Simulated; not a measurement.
**A LiH/LiF heterostructure: alignment and tunnelling**

Wanted: offsets, T(E) and decay with thickness for LiH/LiF. The lead is LiH rock salt(111) and the layer set into it LiF rock salt(111), on a common net of side 2.835 Å (+0.0 % and -1.5 % against typed lattice constants near PBE's). Layer spacings come from each crystal relaxed along the normal on that net, and the joins take bond lengths estimated from both crystals. The first steps treat the bulk crystals alone.

Program: an electronic-structure code. Level of theory: PBE DFT, plane waves, PAW files, in the first sound run; inputs show where later runs differ. Results are calculated unless marked as measured.

### Step 1. Starting point

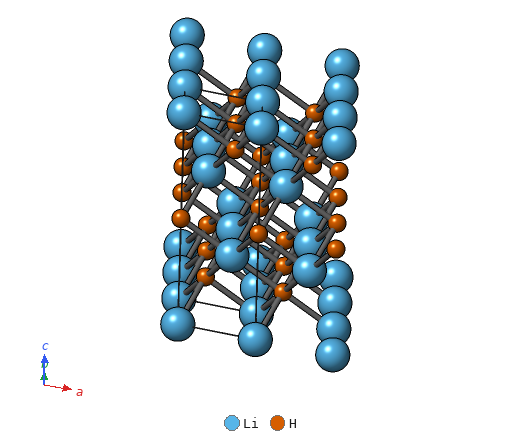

The cell as given, from a free direction (lithium blue, hydrogen orange). 2×3×1 cells are drawn. Bonds to atoms that aren't drawn are left out. Some periodic images of atoms are drawn too.

Structure file:

```cif
data_structure
_symmetry_space_group_name_H-M 'Fm-3m'
_symmetry_Int_Tables_number 225
_cell_length_a 4.0097
_cell_length_b 4.0097
_cell_length_c 4.0097
_cell_angle_alpha 90.000
_cell_angle_beta 90.000
_cell_angle_gamma 90.000
_cell_volume 64.47
loop_
_atom_site_label
_atom_site_type_symbol
_atom_site_symmetry_multiplicity
_atom_site_Wyckoff_symbol
_atom_site_fract_x
_atom_site_fract_y
_atom_site_fract_z
_atom_site_occupancy
Li1 Li 4 a 0.00000 0.00000 0.00000 1
H1 H 4 b 0.50000 0.00000 0.00000 1
```

### Step 2. Relaxing along the normal, strain -0.0002, crystal LiH rock salt(111)

The crystal is held to the common net and relaxed along the normal.

Contents of input.yaml:

```yaml
crystal:
  lattice:
    - [2.835, 0.0, 0.0]
    - [-1.4175, 2.4551820197, 0.0]
    - [0.0, 0.0, 6.9463779606]
  atoms:
    - { symbol: Li, position: [0.0, 0.0, 0.0] }
    - { symbol: H, position: [0.3333333333, 0.6666666667, 0.1666666667] }
    - { symbol: Li, position: [0.6666666667, 0.3333333333, 0.3333333333] }
    - { symbol: H, position: [0.0, 0.0, 0.5] }
    - { symbol: Li, position: [0.3333333333, 0.6666666667, 0.6666666667] }
    - { symbol: H, position: [0.6666666667, 0.3333333333, 0.8333333333] }
kpoints:
  mp_grid: { grid: [12, 12, 4] }
scf:
  occupations: { method: fixed }
  max_iter: 120
hamiltonian:
  xc: pbe
output: {}
relax:
  f_tol: 0.01
  max_steps: 40
  cell: { fix: [a, b, angles] }
```

Launch:

```bash
dft run input.yaml --threads 4 --pin off --max-ram 10240MiB --backend cpu --events-out ev --progress --plain --runs-dir out
```

Numbers of over 12 decimals in the logs are rounded to 6 here.

Output:

```text
Engine: dft, x86_64-unknown-linux-gnu
Pseudopotentials: kind: paw
Pseudopotential: Li, paw, valence charge 3, recommended cutoff 420 eV (normal), Li.paw
Pseudopotential: H, paw, valence charge 1, recommended cutoff 420 eV (normal), H.paw
Functional definition: PBE
  parameter kappa = 0.804
  parameter beta = 0.066725
  exchange = pbe_x(kappa = kappa, mu = beta*pi^2/3)
  correlation = pbe_c(beta = beta)
Crystal: 6 atoms, lattice volume = 48.350 Å³
Basis set: ecut = 420 eV, 947 PW (Γ), exchange–correlation on 40×40×96 points (8 copies of the dense FFT grid, shifted against one another)
Bands: 12, of which v1, the nominal top of the filled ones, is band 6 counted from 1 (5 counted from 0)
Symmetry: 36 space group operations
Space group: R-3m (ITA 166), of the structure as read, at distance tolerance 3.6e-5 Å
k-points: 69 of 576
Non-local potential: Li, projectors of the file, l = 0: 3, l = 1: 2, l = 2: 1
Non-local potential: H, projectors of the file, l = 0: 2, l = 1: 1
PAW form: soft (Blöchl's): semilocal exchange-correlation on the pseudo side does not see the compensation charge
PAW one-centre angular grid: Li, 110 points (default); XC on 64 Gauss nodes
PAW one-centre angular grid: H, 110 points (default); XC on 64 Gauss nodes
Initial density: superposition of atomic densities (neutral atoms: chi_scale 0, normalization atom), corrected by the library's trained network
Initial wavefunctions: pseudopotential atomic-orbital guess
Functional: x = pbe(κ = 0.804, μ = 0.219515), c = pbe(β = 0.066725)
SCF iter   1: F=—  HF=-664.175185 eV  |F-HF|=—  |Δ(HF+E_count)|=         —  Δρ=9.55e-4  dr2=2.09e-4  ethr=1.77e-3  ⟨swp⟩=3.2  Hψ=3715  notcnv=0  defer=258
preconditioner: auto → none  [insulator: Δε(μ)=2.973 eV  Ē_g=10.636 eV  n_scr=4 (ndim 8)  ℏωp=13.1 eV  f_vac=0.000  ε∞_Penn≈2.5]
SCF iter   2: F=—  HF=-664.175208 eV  |F-HF|=—  |Δ(HF+E_count)|=   2.24e-5  Δρ=4.06e-4  dr2=3.31e-5  ethr=1.74e-6  ⟨swp⟩=2.0  Hψ=1525  notcnv=0  defer=269
SCF iter   3: F=—  HF=-664.175267 eV  |F-HF|=—  |Δ(HF+E_count)|=   5.91e-5  Δρ=6.24e-5  dr2=1.13e-6  ethr=2.75e-7  ⟨swp⟩=2.0  Hψ=1069  notcnv=0  defer=194
automatic band count: iteration 3 solves 11 bands in place of 12: the levels show a gap, and the empty bands left out lie too high to hold charge; the band table lists the bands solved (type scf.n_extra_bands for more)
iter 4 did not close the SCF: its close was put off for the readings that it lacked (scf_convergence_deferred on its scf_iter line)
SCF iter   4: F=-664.175270 eV  HF=-664.175270 eV  |F-HF|=4.75e-9  |Δ(HF+E_count)|=   3.02e-6  Δρ=3.20e-6  dr2=2.66e-9  ethr=9.39e-9  ⟨swp⟩=2.0  Hψ=925  notcnv=0  defer=200
iter 5 did not close the SCF: its close was put off for the readings that it lacked (scf_convergence_deferred on its scf_iter line)
SCF iter   5: F=-664.175270 eV  HF=-664.175270 eV  |F-HF|=5.40e-11  |Δ(HF+E_count)|=   6.04e-9  Δρ=3.67e-7  dr2=2.26e-11  ethr=2.22e-11  ⟨swp⟩=2.2  Hψ=967  notcnv=0  defer=200
SCF iter   6: F=-664.175270 eV  HF=-664.175270 eV  |F-HF|=2.27e-13  |Δ(HF+E_count)|=  6.07e-11  Δρ=3.30e-8  dr2=1.49e-13  ethr=1.00e-12  ⟨swp⟩=1.0  Hψ=1960  notcnv=0
SCF 1 converged in 6 iterations: F = -664.175270 eV  dr2 = 1.49e-13
  greatest PAW one-centre occupation: 1.000 electrons in one spin orbital (limit 2), on the Li atom at site 4 (counted from 0), in its partial waves of l = 0
relax step   1: F+E_penalty+E_count = -664.17526979 eV  Δ(F+E_penalty+E_count) = +0.000e0 eV  max|allowed force component| = 9.233e-29 eV/Å  Δτ_max = 0.0000 Å  P = -0.073 GPa  Ω = 48.350 Å³  fix = [a, b, alpha, beta, gamma]  reactions: a -0.063, b -0.063 GPa  (6 SCF iters, dr2 threshold 1.00e-7 eV, accepted)
Crystal: 6 atoms, lattice volume = 48.298 Å³
Initial density: handed on by an earlier stage of this run
Initial wavefunctions: those handed on with the density
iter 1 solved again at ethr=1.89e-8 eV; its pass at ethr=3.10e-3 eV (dr2=2.27e-6 eV) is discarded
SCF iter   1: F=—  HF=-664.175331 eV  |F-HF|=—  |Δ(HF+E_count)|=         —  Δρ=7.19e-5  dr2=2.28e-6  ethr=1.89e-8  ⟨swp⟩=2.6  Hψ=3867  notcnv=0
automatic band count: iteration 1 solves 9 bands in place of 12: the levels show a gap, and the empty bands left out lie too high to hold charge; the band table lists the bands solved (type scf.n_extra_bands for more)
preconditioner: auto → none  [insulator: Δε(μ)=2.986 eV  Ē_g=8.775 eV  n_scr=4 (ndim 8)  ℏωp=13.1 eV  f_vac=0.000  ε∞_Penn≈3.2]
SCF iter   2: F=—  HF=-664.175320 eV  |F-HF|=—  |Δ(HF+E_count)|=   1.11e-5  Δρ=2.38e-5  dr2=2.70e-7  ethr=1.89e-8  ⟨swp⟩=2.0  Hψ=824  notcnv=0
SCF iter   3: F=-664.175320 eV  HF=-664.175320 eV  |F-HF|=1.32e-10  |Δ(HF+E_count)|=   9.61e-8  Δρ=2.71e-6  dr2=2.12e-9  ethr=1.77e-10  ⟨swp⟩=2.3  Hψ=2155  notcnv=0
SCF 2 converged in 3 iterations: F = -664.175320 eV  dr2 = 2.12e-9
relax step   2: F+E_penalty+E_count = -664.17532008 eV  Δ(F+E_penalty+E_count) = -5.028e-5 eV  max|allowed force component| = 7.023e-27 eV/Å  Δτ_max = 0.0000 Å  P = -0.034 GPa  Ω = 48.298 Å³  energy of the carried Pulay correction = +3.814e-5 eV  fix = [a, b, alpha, beta, gamma]  reactions: a -0.059, b -0.059 GPa  (3 SCF iters, dr2 threshold 2.12e-8 eV, accepted)
Initial wavefunctions: pseudopotential atomic-orbital guess (no wavefunctions were taken with the density)
iter 1 solved again at ethr=4.73e-11 eV; its pass at ethr=3.10e-3 eV (dr2=5.67e-9 eV) is discarded
SCF iter   1: F=—  HF=-664.175288 eV  |F-HF|=—  |Δ(HF+E_count)|=         —  Δρ=5.48e-6  dr2=3.41e-9  ethr=4.73e-11  ⟨swp⟩=3.0  Hψ=5902  notcnv=0  defer=258
preconditioner: auto → none  [insulator: Δε(μ)=2.985 eV  Ē_g=10.648 eV  n_scr=4 (ndim 8)  ℏωp=13.1 eV  f_vac=0.000  ε∞_Penn≈2.5]
SCF iter   2: F=—  HF=-664.175278 eV  |F-HF|=—  |Δ(HF+E_count)|=   1.04e-5  Δρ=2.80e-6  dr2=8.83e-10  ethr=2.84e-11  ⟨swp⟩=2.0  Hψ=1132  notcnv=0  defer=258
SCF iter   3: F=-664.175278 eV  HF=-664.175278 eV  |F-HF|=4.20e-11  |Δ(HF+E_count)|=   2.57e-9  Δρ=2.11e-7  dr2=6.93e-12  ethr=1.00e-12  ⟨swp⟩=3.0  Hψ=2622  notcnv=0
SCF 3 converged in 3 iterations: F = -664.175278 eV  dr2 = 6.93e-12
relax step   3: F+E_penalty+E_count = -664.17527811 eV  Δ(F+E_penalty+E_count) = +4.196e-5 eV  max|allowed force component| = 6.231e-29 eV/Å  Δτ_max = 0.0000 Å  P = -0.034 GPa  Ω = 48.298 Å³  fix = [a, b, alpha, beta, gamma]  reactions: a -0.059, b -0.059 GPa  stress off target by 1.60e-2 GPa on what of the cell is left free  SCF on the basis re-selected at this cell (its energy is not comparable with the rows above)  (3 SCF iters)
basis re-selected at this cell: Δ(F+E_penalty+E_count) = +4.196e-5 eV, ΔP = -0.000 GPa vs the last step (what re-selecting the basis moved, of the pressure what is left beyond the Pulay correction that the steps carried, after the strain that the cell walked since its last selection, with what the two solves' SCF thresholds leave and, on support functions, any second-order correction that the steps lacked; it is no m [...]
SCF converged after 3 iterations
Free energy (F): -664.175278 eV
Harris-Foulkes:  -664.175278 eV  (|F-HF|=4.20e-11)
Internal energy: -664.175278 eV  (E = F + TS)
E sigma→0 (E₀):  -664.175278 eV
Fermi energy:    0.737009 eV
--- Per-component energies (eV) ---
  E_band       = -270.538104
  E_kinetic    = 107.975910
  E_local      = -373.782749  (includes V_loc(G=0)·N_el)
  E_nonlocal   = -95.191019
  E_hartree    = 104.458916
  E_xc         = -60.681095
  E_vxc        = -78.340159  (∫ρ·V_xc dr)
  E_paw        = -64.651968  (= ΣΔE_a)
  E_vpaw       = -40.114398  (= ΣTr[D̂ρ^β])
  E_aug_tail   = -0.003514  (compensation charges beyond the density's cutoff)
  E_ewald      = -282.299759
  E_smearing   = -0.000000  (= −TS)
  E_closure    = -0.000000  (closes the sum)
  Σ components = -664.175278   (vs F -664.175278, Δ=0.00e0)
--- Forces (eV/Å), atoms counted from 1 ---
  atom   1  Li     0.00000000     0.00000000     0.00000000
  atom   2  H      0.00000000    -0.00000000     0.00000000
  atom   3  Li    -0.00000000    -0.00000000     0.00000000
  atom   4  H     -0.00000000     0.00000000     0.00000000
  atom   5  Li     0.00000000     0.00000000     0.00000000
  atom   6  H      0.00000000     0.00000000     0.00000000
  max |Σ_I F_I| component: 7.39e-29 eV/Å
--- Stress (GPa, compression-positive) ---
       -0.058888       0.000000      -0.000000
        0.000000      -0.058888      -0.000000
       -0.000000      -0.000000       0.015962
  P = ⅓ Tr σ = -0.0339 GPa (-0.339 kbar)
--- Relaxed structure (2 steps of the walk, 2 accepted, 1 SCFs on fresh bases) ---
  F+E_penalty+E_count = -664.17527811 eV   max|allowed force component| = 6.231e-29 eV/Å   (the final SCF, on the basis selected at the relaxed cell)
  cell:  # Å, volume = 48.2981 Å³
    - [2.835000, 0, 0]
    - [-1.417500, 2.455182, 0]
    - [0, 0, 6.938941]
  atoms:
    - { symbol: Li, position: [0, 0, 0] }
    - { symbol: H, position: [0.333333, 0.666667, 0.166667] }
    - { symbol: Li, position: [0.666667, 0.333333, 0.333333] }
    - { symbol: H, position: [0, 0, 0.500000] }
    - { symbol: Li, position: [0.333333, 0.666667, 0.666667] }
    - { symbol: H, position: [0.666667, 0.333333, 0.833333] }
```

It took 1.5 s on 4 threads of AMD EPYC 9R45, shared host; peak memory 0.41 GiB; 2.8 s of CPU time.

The steps of the relaxation:

| step | energy less that of the first step (eV) | largest force component (eV/Å) | pressure (GPa) | volume (Å³) |
| --- | --- | --- | --- | --- |
| 1 | 0.0000 | 0.0000 | -0.07 | 48.35 |
| 2 | -0.0001 | 0.0000 | -0.03 | 48.30 |
| 3* | 0.0000 | 0.0000 | -0.03 | 48.30 |

Relaxation steps marked * repeat the geometry before them on a plane-wave basis chosen anew for their cell, so energy and pressure can jump there.

Forces are held to the 36 operations that the run works with; a distortion that breaks them can't arise in this run.

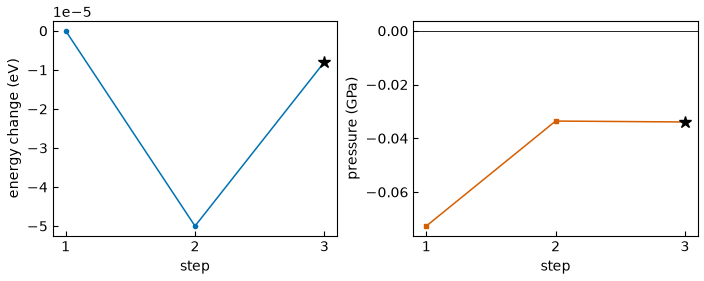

Energy and pressure along the relaxation. Stars mark steps on a basis chosen anew.

| cell as run | before | after | change |
| --- | --- | --- | --- |
| a (Å) | 2.835 | 2.835 | -0.0 % |
| b (Å) | 2.835 | 2.835 | -0.0 % |
| c (Å) | 6.946 | 6.939 | -0.1 % |
| volume (Å³/atom) | 8.06 | 8.05 | -0.1 % |

The relaxed structure:

```cif
data_structure
_symmetry_space_group_name_H-M 'P 1'
_symmetry_Int_Tables_number 1
_cell_length_a 2.8350
_cell_length_b 2.8350
_cell_length_c 6.9389
_cell_angle_alpha 90.000
_cell_angle_beta 90.000
_cell_angle_gamma 120.000
_cell_volume 48.30
loop_
_atom_site_label
_atom_site_type_symbol
_atom_site_fract_x
_atom_site_fract_y
_atom_site_fract_z
_atom_site_occupancy
Li1 Li 0.00000 0.00000 0.00000 1
H2 H 0.33333 0.66667 0.16667 1
Li3 Li 0.66667 0.33333 0.33333 1
H4 H 0.00000 0.00000 0.50000 1
Li5 Li 0.33333 0.66667 0.66667 1
H6 H 0.66667 0.33333 0.83333 1
```

This step gave:

```
free energy  : -664.1753 eV
Fermi energy : 0.7370 eV
pressure     : -0.03394 GPa
```

### Step 3. The bulk crystal and its band edges, strain -0.0002, crystal LiH rock salt(111)

The band edges of this cell are searched, off the mesh as well.

Edit input.yaml of step 2 so:

```diff
@@ -4,3 +4,3 @@
     - [-1.4175, 2.4551820197, 0.0]
-    - [0.0, 0.0, 6.9463779606]
+    - [0.0, 0.0, 6.9389410572]
   atoms:
@@ -14,2 +14,3 @@
   mp_grid: { grid: [12, 12, 4] }
+  band_path: { path: [VBM, CBM], npoints: 24 }
 scf:
@@ -19,6 +20,7 @@
   xc: pbe
-output: {}
-relax:
-  f_tol: 0.01
-  max_steps: 40
-  cell: { fix: [a, b, angles] }
+output:
+  eigenvalues: true
+checkpoint:
+  write: LiH.run
+  compress: false
+  write_wavefunctions: false
```

Output:

```text
[...]
Crystal: 6 atoms, lattice volume = 48.298 Å³
Basis set: ecut = 420 eV, 947 PW (Γ)
Bands: 12, of which v1, the nominal top of the filled ones, is band 6 counted from 1 (5 counted from 0)
Symmetry: 36 space group operations
[...]
k-points: 69 of 576
[...]
SCF iter   1: F=—  HF=-664.175191 eV  |F-HF|=—  |Δ(HF+E_count)|=         —  Δρ=9.56e-4  dr2=2.09e-4  ethr=1.77e-3  ⟨swp⟩=3.2  Hψ=3712  notcnv=0  defer=258
[...]
SCF iter   6: F=-664.175288 eV  HF=-664.175288 eV  |F-HF|=0.00e0  |Δ(HF+E_count)|=  5.68e-11  Δρ=3.25e-8  dr2=1.51e-13  ethr=1.00e-12  ⟨swp⟩=5.0  Hψ=3801  notcnv=0
SCF 1 converged in 6 iterations: F = -664.175288 eV  dr2 = 1.51e-13
[...]
NSCF: frozen V_eff on 34 k-points
[...]
SCF converged after 6 iterations
Free energy (F): -664.175288 eV
[...]
Internal energy: -664.175288 eV  (E = F + TS)
E sigma→0 (E₀):  -664.175288 eV
Fermi energy:    0.737013 eV
[...]
--- Band table (eV; the first three rows and the last of 69) ---
  k-point 0: bands = [... 2 lower, -43.4965, -4.7045, -2.9056, -2.9056, 8.0574, 8.0574, 15.0374, 15.0374, ... 2 higher]
  k-point 1: bands = [... 2 lower, -43.4880, -4.5811, -3.6359, -2.2032, 6.3171, 10.4686, 14.5555, 15.7974, ... 2 higher]
  k-point 2: bands = [... 2 lower, -43.4849, -4.2171, -4.2171, -1.8840, 5.6479, 13.2409, 13.2409, 14.3907, ... 2 higher]
  k-point 68: bands = [... 2 lower, -43.4742, -0.3598, -0.3598, -0.3598, 5.9115, 5.9115, 5.9115, 7.8200, ... 2 higher]
```

Wall time 1.8 s (4 threads); peak memory 0.38 GiB.

This step gave:

```
gap on the k-mesh   : 2.985 eV
gap on path         : 2.985 eV, by band count; negative where bands overlap
edge places on path : 0, 0 1/A along the path
```

Levels at VBM (eV): -2.22, -2.22, 0.00, 2.99, 5.29, 5.29.

The searched edges give 2.99 eV, as on the mesh.

(Continued in part 2 of 6.)

[Logs are printed without paths, hosts, clocks, repeated set-up lines and the standing remarks that a program may print on its own settings, such as how far it seeks lower states.]

[Hosts, paths, dates, database ids (printed as entryN), source tags and the programs' standing remarks are cut or masked in the printed files.]
